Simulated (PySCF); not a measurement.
# C3H4 (cyclopropene): levels of theory compared

Wanted: a comparison of 6 runs (HF/3-21G, HF/def2-SVP, B3LYP/6-31G*, CAM-B3LYP/6-31G**, B3LYP/6-311G**) of C3H4 (cyclopropene). The job is set up through a Python script.

The calculation is run with PySCF 2.14.0.

**1. The molecule**

C3H4: 7 atoms, total charge 0, spin state singlet. As SMILES, `C1=CC1`. The coordinates come from a PBE0-D4/def2-TZVP relaxation.

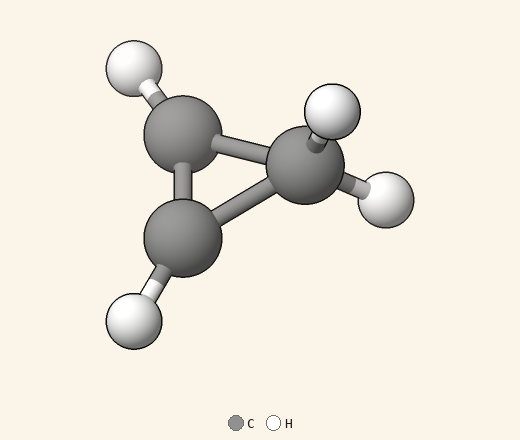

Viewed from a chosen angle; carbon grey, hydrogen white.

**2. Energy and forces at HF/3-21G (run 1)**

Contents of run.py:

```python
# C1=CC1
from pyscf import gto

system = gto.M(
    atom='''
C     -1.421244    -0.469654    -0.711803
C      0.406234     1.055299    -1.211806
C      0.644586    -0.371917     1.221595
H     -3.203256    -1.306783    -1.222804
H      1.267364     2.423763    -2.446005
H      0.322085     0.600971     3.009464
H      1.984231    -1.931678     1.361340
''',
    unit='bohr',
    basis='3-21g',
    verbose=4,
    charge=0,
    max_memory=1860,
)

hf = system.RHF()
hf.conv_tol = 1e-10
hf.kernel()
if not hf.converged:
    hf = hf.newton().run(hf.mo_coeff, hf.mo_occ)

e_final = hf.e_tot
print('Final energy', e_final)
grad = hf.nuc_grad_method().kernel()
hf.analyze()
```

Run with:

```sh
$ OMP_NUM_THREADS=1 python run.py
```

Standard output:

```text
PySCF version 2.14.0

[... 75 lines left out ...]
Total Energy =                        -115.160634291602548
[... 3 lines left out ...]
Two-electron Coulomb Energy =          118.310665218744049
[... 5 lines left out ...]
MO #3   energy= -11.1839202191129  occ= 2
[... 3 lines left out ...]
MO #7   energy= -0.68440456554873  occ= 2
[... 3 lines left out ...]
MO #11  energy= -0.356644576520185 occ= 2
[... 3 lines left out ...]
MO #15  energy= 0.322911979574344  occ= 0
[... 3 lines left out ...]
MO #19  energy= 0.569549991608917  occ= 0
[... 3 lines left out ...]
MO #23  energy= 0.97925727440708   occ= 0
[... 3 lines left out ...]
MO #27  energy= 1.14685213987683   occ= 0
[... 3 lines left out ...]
MO #31  energy= 1.35491322205605   occ= 0
[... 3 lines left out ...]
MO #35  energy= 2.07319269565375   occ= 0
[... 6 lines left out ...]
pop of  0 C 2py           1.04300
pop of  0 C 2pz           1.04281
pop of  0 C 3px           0.00363
pop of  0 C 3py           0.00452
pop of  0 C 3pz           0.00442
pop of  1 C 1s            1.99974
pop of  1 C 2s            0.96660
pop of  1 C 3s            0.00377
pop of  1 C 2px           1.08791
pop of  1 C 2py           1.02457
pop of  1 C 2pz           1.02298
pop of  1 C 3px           0.00503
pop of  1 C 3py           0.00384
pop of  1 C 3pz           0.00369
pop of  2 C 1s            1.99971
pop of  2 C 2s            0.97570
pop of  2 C 3s            0.00185
pop of  2 C 2px           1.09533
pop of  2 C 2py           1.11487
pop of  2 C 2pz           0.98025
pop of  2 C 3px           0.00235
pop of  2 C 3py           0.00146
pop of  2 C 3pz           0.00596
pop of  3 H 1s            0.85778
pop of  3 H 2s            0.01235
pop of  4 H 1s            0.85778
pop of  4 H 2s            0.01235
pop of  5 H 1s            0.91316
pop of  5 H 2s            0.00982
pop of  6 H 1s            0.91316
pop of  6 H 2s            0.00982
 ** Mulliken atomic charges  **
charge of    0C =     -0.11814
charge of    1C =     -0.11814
charge of    2C =     -0.17748
charge of    3H =      0.12987
charge of    4H =      0.12986
charge of    5H =      0.07702
charge of    6H =      0.07702
Dipole moment(X, Y, Z, Debye): -0.24383,  0.14069, -0.46208
```

It took 3.3 s on 1 thread of Intel Xeon at 2.50GHz (Skylake/Cascade Lake), shared host; peak memory 0.12 GiB.

**3. Energy and forces at HF/def2-SVP (run 2)**

Contents of input.py:

```python
from pyscf import gto, scf

system = gto.M(
    atom=[
    ('C', (-0.752090, -0.248530, -0.376670)),
    ('C', (0.214970, 0.558440, -0.641260)),
    ('C', (0.341100, -0.196810, 0.646440)),
    ('H', (-1.695090, -0.691520, -0.647080)),
    ('H', (0.670660, 1.282600, -1.294370)),
    ('H', (0.170440, 0.318020, 1.592540)),
    ('H', (1.050010, -1.022200, 0.720390)),
],
    verbose=3,
    charge=0,
    basis='def2-svp',
    max_memory=1860,
)

calc0 = scf.RHF(system)
calc0.conv_tol = 1e-10
calc0.kernel()
if not calc0.converged:
    calc0 = calc0.newton().run(calc0.mo_coeff, calc0.mo_occ)

e_tot = calc0.e_tot
print(f'total energy: {e_tot:.8f} hartree')
grad = calc0.nuc_grad_method().kernel()
calc0.analyze()
```

Run with:

```sh
$ OMP_NUM_THREADS=1 python input.py
```

Standard output:

```text
converged SCF energy = -115.740990946342
total energy: -115.74099095 hartree
--------------- RHF gradients ---------------
         x                y                z
0 C    -0.0096909519    -0.0076331118     0.0019430665
1 C     0.0090408514     0.0080069283    -0.0031745942
2 C     0.0020292925    -0.0011693091     0.0038509619
3 H    -0.0001641860     0.0000357973    -0.0002217255
4 H    -0.0000818109     0.0001066614    -0.0002449227
5 H    -0.0008248773     0.0007280923    -0.0008186370
6 H    -0.0003083177    -0.0000750583    -0.0013341489
----------------------------------------------
**** MO energy ****
MO #1   energy= -11.2480852911293  occ= 2
MO #2   energy= -11.2458446220459  occ= 2
MO #3   energy= -11.2430174487165  occ= 2
MO #4   energy= -1.15558741273712  occ= 2
MO #5   energy= -0.815198886469851 occ= 2
MO #6   energy= -0.759912423339427 occ= 2
MO #7   energy= -0.683051146068251 occ= 2
MO #8   energy= -0.598481219846694 occ= 2
MO #9   energy= -0.497366163835954 occ= 2
MO #10  energy= -0.425084380573774 occ= 2
MO #11  energy= -0.359884070180396 occ= 2
MO #12  energy= 0.165705176738363  occ= 0
MO #13  energy= 0.220479307789941  occ= 0
MO #14  energy= 0.220722102158311  occ= 0
MO #15  energy= 0.224729223652465  occ= 0
MO #16  energy= 0.269787507221617  occ= 0
MO #17  energy= 0.326474060051455  occ= 0
MO #18  energy= 0.396313824916857  occ= 0
MO #19  energy= 0.459148286128594  occ= 0
MO #20  energy= 0.474217090801913  occ= 0
MO #21  energy= 0.635141749442833  occ= 0
MO #22  energy= 0.665420836783322  occ= 0
MO #23  energy= 0.698053760632587  occ= 0
MO #24  energy= 0.733761613225001  occ= 0
MO #25  energy= 0.775022550982814  occ= 0
MO #26  energy= 0.810000715016921  occ= 0
MO #27  energy= 0.852499731364753  occ= 0
MO #28  energy= 0.864939271150698  occ= 0
MO #29  energy= 0.872718457347436  occ= 0
MO #30  energy= 0.904573928587553  occ= 0
MO #31  energy= 0.933492149805851  occ= 0
MO #32  energy= 0.947679690392442  occ= 0
MO #33  energy= 1.07832062235405   occ= 0
MO #34  energy= 1.10964586290731   occ= 0
MO #35  energy= 1.32548485047064   occ= 0
MO #36  energy= 1.45690730779448   occ= 0
MO #37  energy= 1.49269436435626   occ= 0
MO #38  energy= 1.69118849648748   occ= 0
MO #39  energy= 1.75999848004576   occ= 0
MO #40  energy= 1.78000983582568   occ= 0
MO #41  energy= 1.81736786609477   occ= 0
MO #42  energy= 1.88648476790683   occ= 0
MO #43  energy= 1.99804791047794   occ= 0
MO #44  energy= 2.08931480917421   occ= 0
MO #45  energy= 2.1155051809845    occ= 0
MO #46  energy= 2.15779466838309   occ= 0
MO #47  energy= 2.18928150717605   occ= 0
MO #48  energy= 2.25718162519808   occ= 0
MO #49  energy= 2.28722605711579   occ= 0
MO #50  energy= 2.34854996824992   occ= 0
MO #51  energy= 2.52230844055551   occ= 0
MO #52  energy= 2.58604689709191   occ= 0
MO #53  energy= 2.6056233725278    occ= 0
MO #54  energy= 2.68340830107297   occ= 0
MO #55  energy= 2.74302790699943   occ= 0
MO #56  energy= 2.95120838634794   occ= 0
MO #57  energy= 3.03551741629507   occ= 0
MO #58  energy= 3.18706028892914   occ= 0
MO #59  energy= 3.32113095387905   occ= 0
MO #60  energy= 3.35437458492338   occ= 0
MO #61  energy= 3.38492193012387   occ= 0
MO #62  energy= 3.9571673338115    occ= 0
 ** Mulliken atomic charges  **
charge of    0C =     -0.10607
charge of    1C =     -0.10607
charge of    2C =     -0.14968
charge of    3H =      0.12020
charge of    4H =      0.12020
charge of    5H =      0.06072
charge of    6H =      0.06072
Dipole moment(X, Y, Z, Debye): -0.23818,  0.13743, -0.45138
```

Wall time 6 s (1 thread of Intel Xeon at 2.50GHz (Skylake/Cascade Lake), shared host); peak memory 0.13 GiB.

Run 3 isn't shown in full; the table further down has it.

**4. Energy and forces at B3LYP/6-31G(d) (Cartesian functions) (run 4)**

Contents of run.py:

```python
from pyscf import gto, dft

system = gto.Mole()
system.atom = '''
C   -0.752090  -0.248530  -0.376670
C    0.214970   0.558440  -0.641260
C    0.341100  -0.196810   0.646440
H   -1.695090  -0.691520  -0.647080
H    0.670660   1.282600  -1.294370
H    0.170440   0.318020   1.592540
H    1.050010  -1.022200   0.720390
'''
system.charge = 0
system.verbose = 4
system.cart = True
system.basis = '6-31g*'
system.max_memory = 1860
system.build()

ks = dft.RKS(system, xc='b3lyp')
ks.grids.level = 5
ks.conv_tol = 1e-10
ks.kernel()
if not ks.converged:
    ks = ks.newton().run(ks.mo_coeff, ks.mo_occ)

etot = ks.e_tot
print('E(%s) = %.9f' % ('B3LYP', etot))
grad = ks.nuc_grad_method().kernel()
dip = ks.dip_moment()
pop, q = ks.mulliken_pop()
```

Run with:

```sh
$ OMP_NUM_THREADS=1 python run.py
```

Standard output:

```text
PySCF version 2.14.0

[... 72 lines left out ...]
converged SCF energy = -116.618797009921
[... 15 lines left out ...]
Dipole moment(X, Y, Z, Debye): -0.23614,  0.13623, -0.44748
[... 22 lines left out ...]
pop of  1  C 3px          0.28604
pop of  1  C 3py          0.24917
pop of  1  C 3pz          0.23879
pop of  1  C 3dxx        -0.00755
pop of  1  C 3dxy         0.00738
pop of  1  C 3dxz         0.00976
pop of  1  C 3dyy         0.00128
pop of  1  C 3dyz         0.01059
pop of  1  C 3dzz        -0.00138
pop of  2  C 1s           1.99164
pop of  2  C 2s           0.68044
pop of  2  C 3s           0.59762
pop of  2  C 2px          0.69994
pop of  2  C 2py          0.71526
pop of  2  C 2pz          0.67971
pop of  2  C 3px          0.34591
pop of  2  C 3py          0.35085
pop of  2  C 3pz          0.22983
pop of  2  C 3dxx        -0.00649
pop of  2  C 3dxy         0.00966
pop of  2  C 3dxz         0.00780
pop of  2  C 3dyy        -0.00242
pop of  2  C 3dyz         0.01271
pop of  2  C 3dzz         0.01152
pop of  3  H 1s           0.52206
pop of  3  H 2s           0.33705
pop of  4  H 1s           0.52206
pop of  4  H 2s           0.33705
pop of  5  H 1s           0.53495
pop of  5  H 2s           0.33320
pop of  6  H 1s           0.53495
pop of  6  H 2s           0.33320
 ** Mulliken atomic charges  **
charge of    0C =     -0.11075
charge of    1C =     -0.11076
charge of    2C =     -0.32398
charge of    3H =      0.14089
charge of    4H =      0.14089
charge of    5H =      0.13185
charge of    6H =      0.13185
```

It took 22 s on 1 thread of Intel Xeon at 2.50GHz (Skylake/Cascade Lake), shared host; peak memory 0.55 GiB.

Run 5 isn't shown in full; the table further down has it.

**5. Energy and gradient at B3LYP/6-311G(d,p) (run 6)**

Contents of job.py:

```python
# C1=CC1
import pyscf.grad
from pyscf import gto, dft

mol = gto.M(
    atom=[
    ('C', (-0.752090, -0.248530, -0.376670)),
    ('C', (0.214970, 0.558440, -0.641260)),
    ('C', (0.341100, -0.196810, 0.646440)),
    ('H', (-1.695090, -0.691520, -0.647080)),
    ('H', (0.670660, 1.282600, -1.294370)),
    ('H', (0.170440, 0.318020, 1.592540)),
    ('H', (1.050010, -1.022200, 0.720390)),
],
    charge=0,
    spin=0,
    max_memory=1860,
    verbose=4,
    basis='6-311g**',
)

myscf = dft.RKS(mol)
myscf.xc = 'b3lyp'
myscf.conv_tol = 1e-10
myscf.grids.level = 5
myscf.kernel()
if not myscf.converged:
    myscf = myscf.newton().run(myscf.mo_coeff, myscf.mo_occ)

e_tot = myscf.e_tot
print('Final energy', e_tot)
grad = myscf.Gradients().kernel()
myscf.analyze()
```

Run with:

```sh
$ OMP_NUM_THREADS=1 python job.py
```

Standard output:

```text
PySCF version 2.14.0

[... 91 lines left out ...]
Two-electron Energy =                  101.536119532318352
[... 9 lines left out ...]
MO #6   energy= -0.566446510714247 occ= 2
[... 7 lines left out ...]
MO #14  energy= 0.0768279707736939 occ= 0
[... 7 lines left out ...]
MO #22  energy= 0.38381693843239   occ= 0
[... 7 lines left out ...]
MO #30  energy= 0.611068129415907  occ= 0
[... 7 lines left out ...]
MO #38  energy= 1.24669078071063   occ= 0
[... 7 lines left out ...]
MO #46  energy= 1.64281364953187   occ= 0
[... 7 lines left out ...]
MO #54  energy= 2.05805680352684   occ= 0
[... 7 lines left out ...]
MO #62  energy= 2.56571957600514   occ= 0
[... 7 lines left out ...]
MO #70  energy= 3.06580909444684   occ= 0
[... 7 lines left out ...]
MO #78  energy= 24.5647316660606   occ= 0
[... 49 lines left out ...]
pop of  2 C 4py           0.00026
pop of  2 C 4pz           0.00016
pop of  2 C 3dxy          0.00156
pop of  2 C 3dyz          0.00221
pop of  2 C 3dz^2         0.00204
pop of  2 C 3dxz          0.00172
pop of  2 C 3dx2-y2       0.00060
pop of  3 H 1s            0.85214
pop of  3 H 2s            0.00755
pop of  3 H 3s            0.00365
pop of  3 H 2px           0.00088
pop of  3 H 2py           0.00033
pop of  3 H 2pz           0.00018
pop of  4 H 1s            0.85214
pop of  4 H 2s            0.00755
pop of  4 H 3s            0.00365
pop of  4 H 2px           0.00029
pop of  4 H 2py           0.00062
pop of  4 H 2pz           0.00048
pop of  5 H 1s            0.90319
pop of  5 H 2s            0.00571
pop of  5 H 3s            0.00269
pop of  5 H 2px           0.00016
pop of  5 H 2py           0.00028
pop of  5 H 2pz           0.00071
pop of  6 H 1s            0.90319
pop of  6 H 2s            0.00571
pop of  6 H 3s            0.00269
pop of  6 H 2px           0.00045
pop of  6 H 2py           0.00054
pop of  6 H 2pz           0.00015
 ** Mulliken atomic charges  **
charge of    0C =     -0.11886
charge of    1C =     -0.11887
charge of    2C =     -0.20734
charge of    3H =      0.13527
charge of    4H =      0.13527
charge of    5H =      0.08726
charge of    6H =      0.08726
Dipole moment(X, Y, Z, Debye): -0.22581,  0.13027, -0.42790
```

Wall time 39 s (1 thread of Intel Xeon at 2.50GHz (Skylake/Cascade Lake), shared host); peak memory 0.78 GiB.

**6. The series**

| run | level | integration grid | Cartesian functions | energy (Eh) | dipole moment (D) | HOMO energy (eV) | LUMO energy (eV) | wall time |
| --- | --- | --- | --- | --- | --- | --- | --- | --- |
| 1 | HF/3-21G | – | no | -115.160634 | 0.54 | -9.70 | 4.92 | 3.3 s |
| 2 | HF/def2-SVP | – | no | -115.740991 | 0.53 | -9.79 | 4.51 | 6 s |
| 3 | B3LYP/6-31G* (spherical functions) | 5 | no | -116.616589 | 0.52 | -6.75 | 0.51 | 23 s |
| 4 | B3LYP/6-31G* (Cartesian functions) | 5 | yes | -116.618797 | 0.52 | -6.75 | 0.51 | 22 s |
| 5 | CAM-B3LYP/6-31G** (spherical functions) | 5 | no | -116.547248 | 0.53 | -8.32 | 2.01 | 41 s |
| 6 | B3LYP/6-311G** | 5 | no | -116.652741 | 0.50 | -6.97 | 0.10 | 39 s |

**7. What came out**

| quantity | value |
| --- | --- |
| run 6: total energy | -116.65274 Eh |
| run 6: dipole moment | 0.50 D |
| run 6: HOMO energy | -6.97 eV |
| run 6: LUMO energy | 0.10 eV |
| run 6: HOMO–LUMO gap | 7.07 eV |
| run 6: largest force on an atom | 0.443 eV/Å |

**Reading.** The dipole moment (its size) runs from 0.50 D (B3LYP/6-311G**) to 0.54 D (HF/3-21G). The two ends differ in method and basis. The HOMO–LUMO gap runs from 7.07 eV (B3LYP/6-311G**) to 14.62 eV (HF/3-21G). Totals of different functionals can't be ranked against each other. All runs together took 2.2 min, the longest 41 s.
